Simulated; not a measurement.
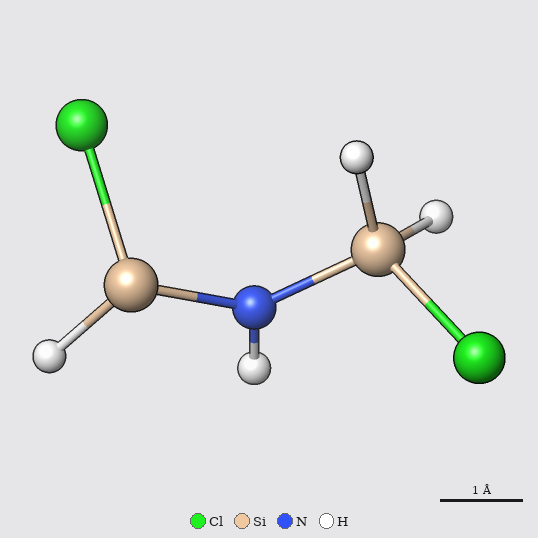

The picture shows a molecular structure as a ball-and-stick model.

State: neutral, doublet. The geometry was computed by an optimisation with PBE0-D4/def2-TZVP. No frequency run is at hand to confirm it as a minimum.

### What is the molecular formula?

Cl₂H₄NSi₂, 9 atoms: 2 chlorine, 4 hydrogen, 1 nitrogen and 2 silicon.

### Describe its rings.

It has no ring.

Time and hardware: the PBE0-D4/def2-TZVP relaxation behind this needed 97 s of wall time on one NVIDIA H100 GPU, with 2 threads of AMD EPYC 7R13. Shared host and GPU; development build.
